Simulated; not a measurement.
# HfS2 (1T monolayer): the gap up the ladder of methods, part 2 of 2

Wanted: a ladder of band gaps for HfS2 (1T monolayer), from density functionals to G0W0.

Density functionals, hybrids and G0W0, plane waves, PAW. Known limits of the many-body steps: finite bands, screening cutoff and k mesh; no spin-orbit coupling in G0W0; screening cutoff under 40 eV in some runs; crude mesh.

So far. Step 5 (PBE0 on the 6×6×1 mesh): Over mesh and listed points the gap is 2.849 eV, from k = Γ to k = (0.500, 0.000, 0.000). The least direct gap found is 3.724 eV, at k = Γ. PBE0 against HSE06: 2.849 − 2.165 = +0.684 eV, with the same mesh, files and cutoff, and both edges at the same k points. Step 6 (G0W0@PBE, 6×6×1 mesh, 879 empty bands, screening to 110 …): Over all 7 irreducible mesh points the G0W0 gap is 2.573 eV, from k = Γ to k = (0.000, -0.500, 0.000).

In doubt: masses and optical values from hybrid runs of this build are listed as unsure, which bears on the screening that GW takes from such a start.

### 7. G0W0@HSE06, 6×6×1 mesh, 408 empty bands, screening to 66 eV

This step: G0W0 on HSE06, plane waves, PAW.

The input, input.yaml:

```yaml
crystal:
  lattice:
    - [3.6556486985, 0.0, 0.0]
    - [-1.8278243492, 3.1658846402, 0.0]
    - [0.0, 0.0, 29.0]
  atoms:
    - { symbol: Hf, position: [0.0, 0.0, 0.5] }
    - { symbol: S, position: [0.3333333333, 0.6666666667, 0.549798938] }
    - { symbol: S, position: [0.6666666667, 0.3333333333, 0.450201062] }
  periodic: [true, true, false]
kpoints:
  mp_grid: { grid: [6, 6, 1] }
hamiltonian:
  xc: hse06
scf:
  occupations: { method: fixed }
gw:
  n_empty_bands: 408
  ecut_chi: 66.0
  qp_bands: [v2, c2]
  qp_kpoints: band_edges
  screening: { model: contour_deformation }
```

Started as:

```sh
> dft run input.yaml --threads 3 --pin off --max-ram 92160MiB --backend cuda --events-out ev --progress --plain --runs-dir out --devices 1 --max-vram 13GiB  # rebuilt from the run's record
```

Numbers of over 12 decimals in the logs are rounded to 6 here.

The program printed:

```text
GPUs: using 1 of 1 available (devices: 1).
[...]
GPU FFT provider: cuFFT
GPU libraries: cuBLAS 13.8.2, cuFFT 12.4.0, cuSOLVER 12.3.4
Crystal: 3 atoms, lattice volume = 335.627 Å³
Basis set: ecut = 420 eV, 6433 PW (Γ)
Bands: 23, of which v1, the nominal top of the filled ones, is band 19 counted from 1 (18 counted from 0)
Symmetry: 12 space group operations
[...]
k-points: 7 of 36
[...]
1    20     -4.1789    -9.9315    -3.8684   -14.4345  0.7833    -3.5364    -3.5443  root
     1    21     -3.2243   -10.6825    -4.2329   -15.5560  0.7701    -2.5737    -2.5838  root
[...]
6    18     -9.0589   -18.3225     2.2855   -15.8041  0.7442    -9.2933    -9.2918  root
     6    19     -9.0246   -18.1451     2.3594   -15.4875  0.7555    -9.3249    -9.3227  root
     6    20     -3.2559    -9.7914    -4.3640   -14.7482  0.7759    -2.6550    -2.6631  root
     6    21     -2.3424   -10.5732    -4.4274   -15.6172  0.7582    -1.7153    -1.7260  root
[key lines of the parts left out:]
Free energy (F): -17531.880664 eV
Fermi energy:    -7.065207 eV
```

Run time: 79 s. Hardware: 1 × NVIDIA H100 80GB HBM3 (shared by 6 runs) with 3 threads of AMD EPYC 7R13 (Zen 3), shared host; peak memory 2.2 GiB; 99 s of CPU time.

Numbers from this step:

| Quantity | Value |
| --- | --- |
| bands summed | 427 |
| plane waves in the screening matrix | 429 |
| G0W0 gap over the corrected points | 3.024 eV |
| k of the valence top | 0, 0, 0 |
| k of the conduction bottom | 0, -0.5, 0 |
| starting gap on the mesh | 2.165 eV |
| Z at the valence top | 0.7776 |
| Z at the conduction bottom | 0.7872 |
| least direct G0W0 gap over the corrected points | 3.917 eV |

Over all 7 irreducible mesh points the G0W0 gap is 3.024 eV, from k = Γ to k = (0.000, -0.500, 0.000). The HSE06 gap of this run on the mesh is 2.165 eV. The two states that bound the G0W0 gap lie that far apart at the start, so the correction of the gap is 3.024 − 2.165 = +0.859 eV. G0W0@HSE06 against G0W0@PBE with 427 bands (a further run, in the table below): 3.024 − 2.484 = +0.540 eV, with the same mesh, files and cutoffs, and both edges at the same k points.

### 8. Gap and time by level

Each gap is the least one over the points named; times are wall times on shared hosts, not benchmarks. A G0W0 time includes the run's own self-consistent start. Runs with listed points see these and the mesh alone, so an edge that moves elsewhere is missed. Rows marked * are further runs, not shown as steps, whose inputs differ from the G0W0 step on the same start in the columns given; solver thresholds can differ too. Symmetry makes (0.500, 0.000, 0.000) and (0.000, -0.500, 0.000) one point.

| level | mesh | files, cutoff | bands summed, screening | points | gap (eV) | valence top | conduction bottom | least direct gap (eV) | time |
| --- | --- | --- | --- | --- | --- | --- | --- | --- | --- |
| PBE | 6×6×1 | soft_2 PAW, 420 eV | - | mesh and path | 1.316 | Γ | (0.500, 0.000, 0.000) | 2.068 | 7.8 s |
| PBE+SOC | 9×9×1 | soft_2 PAW, 420 eV | - | mesh and path | 1.258 | Γ | (0.500, 0.000, 0.000) | 1.983 | 9.9 s |
| HSE06 | 6×6×1 | soft_2 PAW, 420 eV | - | mesh and listed points | 2.165 | Γ | (0.500, 0.000, 0.000) | 3.035 | 27 s |
| PBE0 | 6×6×1 | soft_2 PAW, 420 eV | - | mesh and listed points | 2.849 | Γ | (0.500, 0.000, 0.000) | 3.724 | 21 s |
| G0W0@PBE* | 6×6×1 | soft_2 PAW, 420 eV | 163, 33 eV | all 7 irreducible mesh points | 2.431 | Γ | (0.000, -0.500, 0.000) | 3.321 | 16 s |
| G0W0@PBE* | 6×6×1 | soft_2 PAW, 420 eV | 427, 66 eV | all 7 irreducible mesh points | 2.484 | Γ | (0.000, -0.500, 0.000) | 3.342 | 42 s |
| G0W0@PBE | 6×6×1 | soft_2 PAW, 420 eV | 898, 110 eV | all 7 irreducible mesh points | 2.573 | Γ | (0.000, -0.500, 0.000) | 3.428 | 91 s |
| G0W0@PBE* | 6×6×1 | soft_2 PAW, 420 eV | 1634, 165 eV | all 7 irreducible mesh points | 2.623 | Γ | (0.000, -0.500, 0.000) | 3.475 | 2.3 min |
| G0W0@PBE* | 12×12×1 | soft_2 PAW, 420 eV | 427, 66 eV | 15 of 19 irreducible mesh points | 2.556 | Γ | (0.000, -0.500, 0.000) | 3.409 | 2.9 min |
| G0W0@PBE* | 3×3×1 | soft_2 PAW, 420 eV | 427, 66 eV | all 3 irreducible mesh points | 2.285 | Γ | (0.000, 0.333, 0.000) | 2.983 | 21 s |
| G0W0@HSE06 | 6×6×1 | soft_2 PAW, 420 eV | 427, 66 eV | all 7 irreducible mesh points | 3.024 | Γ | (0.000, -0.500, 0.000) | 3.917 | 79 s |

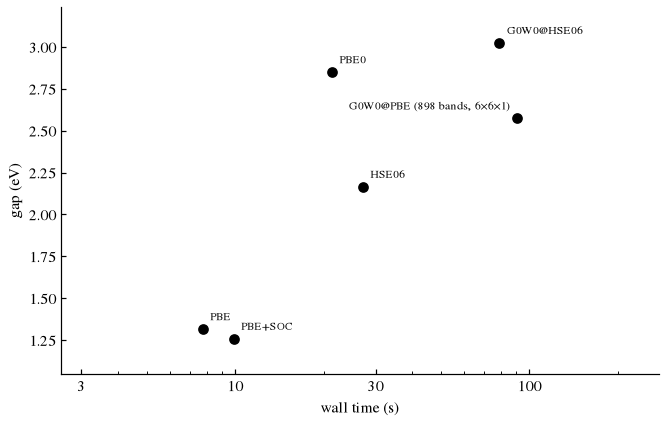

Gap against wall time for the runs shown as steps.

### 9. Outcome

| Item | Value |
| --- | --- |
| PBE, over mesh and path | 1.316 eV |
| PBE+SOC, over mesh and path | 1.258 eV |
| HSE06, over mesh and listed points | 2.165 eV |
| PBE0, over mesh and listed points | 2.849 eV |
| G0W0@PBE (898 bands, 6×6×1), over all 7 irreducible mesh points | 2.573 eV |
| G0W0@HSE06, over all 7 irreducible mesh points | 3.024 eV |
| known limits | finite bands, screening cutoff and k mesh; no spin-orbit coupling in G0W0; screening cutoff under 40 eV in some runs; crude mesh |

**Reading.** The rows run from 1.258 eV (PBE+SOC) to 3.024 eV (G0W0@HSE06). They differ in mesh, bands and screening cutoff of G0W0 and the points over which the gap was sought as well as in level, so only pairs that share these are like for like. HSE06 against PBE: 2.165 − 1.316 = +0.849 eV, with the same mesh, files and cutoff, and both edges at the same k points. PBE0 against HSE06: 2.849 − 2.165 = +0.684 eV, with the same mesh, files and cutoff, and both edges at the same k points. G0W0@HSE06 against G0W0@PBE with 427 bands: 3.024 − 2.484 = +0.540 eV, with the same mesh, files and cutoffs, and both edges at the same k points. G0W0@PBE (898 bands, 6×6×1) moves the gap of its own start on the mesh by 2.573 − 1.316 = +1.257 eV, between the same two levels. Both edges that PBE shows over mesh and path lie at k points where levels were corrected. Levels at other points were not corrected, so a lower G0W0 gap elsewhere in the zone is not ruled out. G0W0@HSE06 moves the gap of its own start on the mesh by 3.024 − 2.165 = +0.859 eV, between the same two levels. Both edges that HSE06 shows over mesh and listed points lie at k points where levels were corrected. Levels at other points were not corrected, so a lower G0W0 gap elsewhere in the zone is not ruled out. What spin-orbit coupling does to the G0W0 levels was not computed, so no sum with the G0W0 gap is formed. For G0W0@PBE: from 163 bands and 33 eV to 1634 bands and 165 eV the gap moves by 2.623 − 2.431 = +0.192 eV (rung by rung 2.431, 2.484, 2.573, 2.623 eV); bands and screening cutoff rise together, so their parts are not told apart. A line in one over the bands through the two highest rungs gives 2.623 + (2.623 − 2.573) × 898 / (1634 − 898) = 2.684 eV, and through the pair below 2.573 + (2.573 − 2.484) × 427 / (898 − 427) = 2.654 eV. From the gaps as printed the two differ by 0.030 eV, at the edge of the 0.030 eV asked, so no limit is taken and it is not known. The other G0W0 rows are shown at one basis each (427 bands), so their distance from the limit is not known here. With the 12×12×1 mesh in place of the 6×6×1 mesh and all else as in the G0W0@PBE row with 427 bands, the gap differs by 2.556 − 2.484 = +0.072 eV, and that of the start by 1.322 − 1.315 = +0.007 eV. With the 3×3×1 mesh in place of the 6×6×1 mesh and all else as in the G0W0@PBE row with 427 bands, the gap differs by 2.285 − 2.484 = −0.199 eV, and that of the start by 1.428 − 1.315 = +0.113 eV; an edge lies at another k point, so this need not be the shift of one pair of states. The G0W0 runs are scalar-relativistic. G0W0 is shown with one set of atomic data (soft_2 PAW), so the error from the files is not known here. A screening cutoff under 40 eV is crude: G0W0@PBE with 163 bands at 33 eV. The 3×3×1 mesh is crude for this cell: the images of its supercell lie only 11 Å apart.

[Paths, hosts, dates, memory and timing lines, banners, echoed tables and standing remarks are left out of the program output.]

[Logs are printed without paths, hosts, clocks, repeated set-up lines and the standing remarks that a program may print on its own settings, such as how far it seeks lower states.]

[Runs of the session that timed out or met a known fault of the program may be left out.]

[Cells called generated may have been cut or substituted from an entry of the Crystallography Open Database or the Materials Project.]

[Hosts, paths, dates, database ids (printed as entryN), source tags and the programs' standing remarks are cut or masked in the printed files.]
